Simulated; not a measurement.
A series of calculations on BH3Cl

**1. Relaxation**

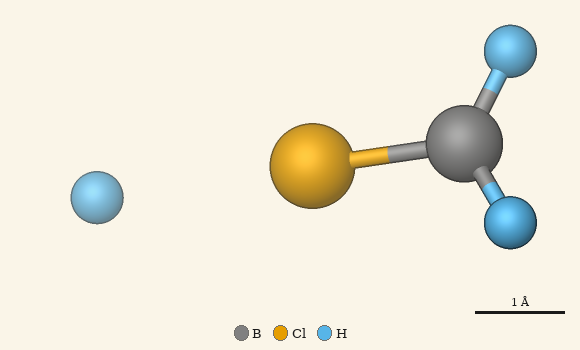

This is the input geometry for a relaxation of BH3Cl (multiplicity 2). The picture is a ball-and-stick view, seen at a tilt.

The run was meant to prepare an end point of a later path (reaction) calculation, from a guessed geometry; whether the relaxed structure still is that end point isn't judged here.

All numbers below come from UKS B3LYP-D4/def2-SVP.

Input
```yaml
crystal:
  periodic: [false, false, false]
  atoms:
    - { symbol: B, position_ang: [0.0, 0.0, -0.081023] }
    - { symbol: Cl, position_ang: [0.0, 1.0e-06, 1.735052] }
    - { symbol: H, position_ang: [1.066413, 0.0, -0.632042] }
    - { symbol: H, position_ang: [-1.066413, 0.0, -0.632042] }
    - { symbol: H, position_ang: [0.0, 0.0, 4.310055] }
magnetization:
  spin_polarized: true
  initial_magnetization: 1
basis:
  gaussian: { orbitals: def2-SVP }
hamiltonian:
  xc: b3lyp
  dispersion: d4
relax:
  f_tol: 0.03
  max_steps: 50
```

Run as
```bash
dft run input.yaml --threads 1 --pin off --max-ram 2048MiB --backend cpu --events-out ev --progress --plain --runs-dir out
```

**Predict the outcome.**

The atom that moves furthest after the best rigid fit is H5 (0.43 Å). By element the largest moves are H 0.43 Å, Cl 0.15 Å, B 0.08 Å. Among the contacts that change: B1–Cl2 1.816 → 1.747 Å. Over 5 geometry steps the energy falls by 1.89 kcal/mol. The largest force component goes from 1.5 to 0.0038 eV/Å.

The structure at the end:

```xyz
5

B     0.0000    0.0000   -0.1622
Cl    0.0000    0.0000    1.5843
H     1.0581    0.0000   -0.7295
H    -1.0581    0.0000   -0.7295
H     0.0000    0.0000    4.7370
```

The end point in the same view:

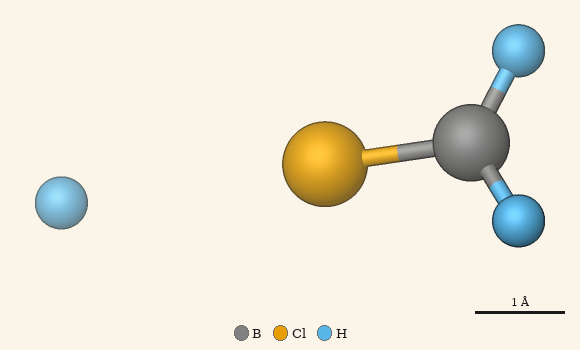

Limits of the set-up: the start holds two separate molecules, 2.6 Å apart at their closest, whose relative position is a soft coordinate.

**2. Relaxation**

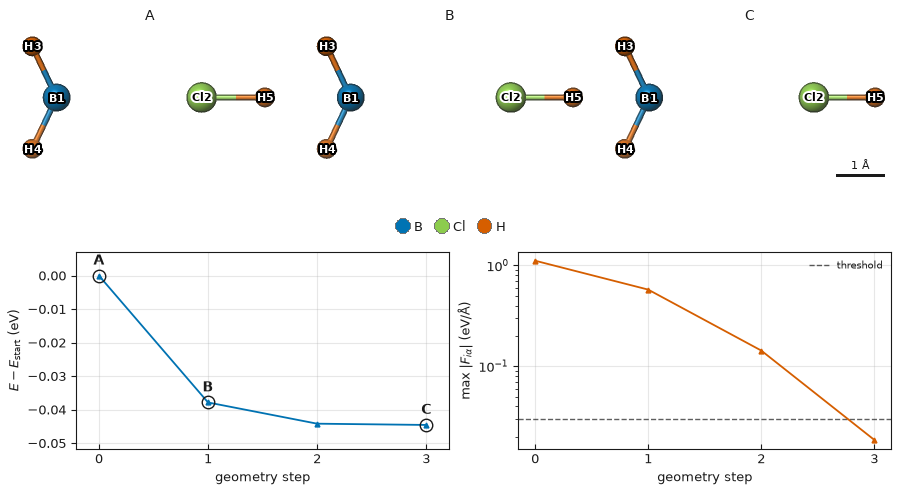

Frames of a relaxation of BH3Cl (multiplicity 2), marked on the history of the run. A ball-and-stick model, seen face on.

The run was meant to prepare an end point of a later path (reaction) calculation, from a guessed geometry; whether the relaxed structure still is that end point isn't judged here.

These are results of an electronic-structure code, UKS B3LYP-D4/def2-SVP, not measurements.

Input
```yaml
crystal:
  periodic: [false, false, false]
  atoms:
    - { symbol: B, position_ang: [0.0, 0.0, -0.347648] }
    - { symbol: Cl, position_ang: [0.0, 0.0, 2.716251] }
    - { symbol: H, position_ang: [1.087165, 0.0, -0.860779] }
    - { symbol: H, position_ang: [-1.087165, 0.0, -0.860779] }
    - { symbol: H, position_ang: [0.0, 0.0, 4.052954] }
magnetization:
  spin_polarized: true
  initial_magnetization: 1
basis:
  gaussian: { orbitals: def2-SVP }
hamiltonian:
  xc: b3lyp
  dispersion: d4
relax:
  f_tol: 0.03
  max_steps: 50
output:
  orbitals: {}
```

Command:
```bash
dft run input.yaml --threads 1 --pin off --max-ram 2048MiB --backend cpu --events-out ev --progress --plain --runs-dir out
```

What happens along the run?

Answer. After 3 geometry steps the energy has fallen by 0.045 eV. The largest force component goes from 1.1 to 0.019 eV/Å. Cl2 moves most after the best rigid fit: 0.26 Å. By element the largest moves are Cl 0.26 Å, H 0.21 Å, B 0.16 Å. Among the contacts that change: Cl2–H5 1.337 → 1.293 Å. From step 0 to 1: Cl2 moves most (0.19 Å), energy −0.038 eV. From step 1 to 3: Cl2 moves most (0.06 Å), energy −0.007 eV.

Limits of the set-up: the start holds two separate molecules, 3.1 Å apart at their closest, whose relative position is a soft coordinate.

**3. Path**

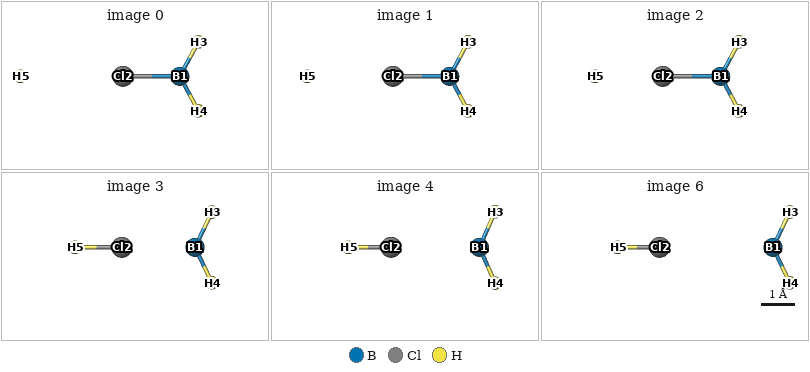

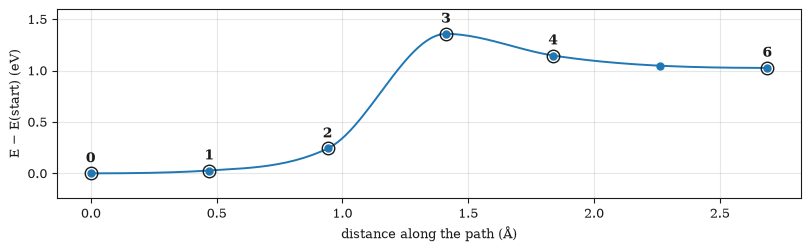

A search for the minimum-energy path of BH3Cl (multiplicity 2), made up at the start of BH2Cl and H by the nudged elastic band. Images are numbered from 0 (start) to 6 (end). Style: ball-and-stick. Shown face on.

Level of theory: UKS B3LYP-D4/def2-SVP.

Input file:
```yaml
crystal:
  periodic: [false, false, false]
  atoms:
    - { symbol: B, position_ang: [0.0, -1.0e-06, -0.162239] }
    - { symbol: Cl, position_ang: [0.0, 1.0e-06, 1.584288] }
    - { symbol: H, position_ang: [1.058096, 0.0, -0.729529] }
    - { symbol: H, position_ang: [-1.058096, 0.0, -0.729529] }
    - { symbol: H, position_ang: [0.0, 0.0, 4.737008] }
magnetization:
  spin_polarized: true
  initial_magnetization: 1
basis:
  gaussian: { orbitals: def2-SVP }
hamiltonian:
  xc: b3lyp
  dispersion: d4
neb:
  order_check: false
  images: 5
  f_tol: 0.05
  max_iterations: 60
  final_atoms:
    - { symbol: B, position_ang: [0.0, -2.3e-07, -0.505043] }
    - { symbol: Cl, position_ang: [0.0, 3.2e-07, 2.974005] }
    - { symbol: H, position_ang: [1.087182, -3.1e-07, -1.017844] }
    - { symbol: H, position_ang: [-1.087182, -3.1e-07, -1.017844] }
    - { symbol: H, position_ang: [0.0, 5.2e-07, 4.266725] }
  initial_path:
    images:
      - { positions_ang: [[0.0, -1.0e-06, -0.162239], [0.0, 1.0e-06, 1.584288], [1.058096, 0.0, -0.729529], [-1.058096, 0.0, -0.729529], [0.0, 0.0, 4.737008]] }
      - { positions_ang: [[0.0, -7.0e-07, -0.1081594], [0.0, 7.1e-07, 1.75952527], [1.04889733, -6.0e-08, -0.68468607], [-1.04889733, -6.0e-08, -0.68468607], [0.0, 1.1e-07, 4.41800527]] }
      - { positions_ang: [[0.0, -4.1e-07, -0.0540798], [0.0, 4.3e-07, 1.93476253], [1.03969867, -1.2e-07, -0.63984313], [-1.03969867, -1.2e-07, -0.63984313], [0.0, 2.3e-07, 4.09900253]] }
      - { positions_ang: [[0.0, -1.1e-07, -2.0e-07], [0.0, 1.4e-07, 2.1099998], [1.0305, -1.8e-07, -0.5950002], [-1.0305, -1.8e-07, -0.5950002], [0.0, 3.4e-07, 3.7799998]] }
      - { positions_ang: [[0.0, -1.5e-07, -0.1683478], [0.0, 2.0e-07, 2.39800153], [1.049394, -2.2e-07, -0.73594813], [-1.049394, -2.2e-07, -0.73594813], [0.0, 4.0e-07, 3.94224153]] }
      - { positions_ang: [[0.0, -1.9e-07, -0.3366954], [0.0, 2.6e-07, 2.68600327], [1.068288, -2.7e-07, -0.87689607], [-1.068288, -2.7e-07, -0.87689607], [0.0, 4.6e-07, 4.10448327]] }
      - { positions_ang: [[0.0, -2.3e-07, -0.505043], [0.0, 3.2e-07, 2.974005], [1.087182, -3.1e-07, -1.017844], [-1.087182, -3.1e-07, -1.017844], [0.0, 5.2e-07, 4.266725]] }
```

Launched with:
```bash
dft run input.yaml --threads 1 --pin off --max-ram 2048MiB --backend cpu --events-out ev --progress --plain --runs-dir out
```

> Describe the mechanism and the energy profile.

Breaking: B1–Cl2 (1.75 → 2.25 at the top → 3.48 Å). Forming: Cl2–H5 (3.15 → 1.44 at the top → 1.29 Å). Forward barrier 1.36 eV, backward barrier 0.33 eV, with image 3 at the top; the reaction energy is +1.03 eV. The band converged in 8 iterations. The largest component of the band force went from 2.8 to 0.031 eV/Å. The climbing image converged on the top of the path. Its vibrational analysis gives 2 imaginary modes over 30i cm⁻¹, so it isn't confirmed as a transition state.

Limits of the set-up: the start holds two separate molecules, 3.2 Å apart at their closest, whose relative position is a soft coordinate.

Cost: 52 s on 1 thread of Arm Neoverse V2, on a shared host, peak memory 0.1 GiB.
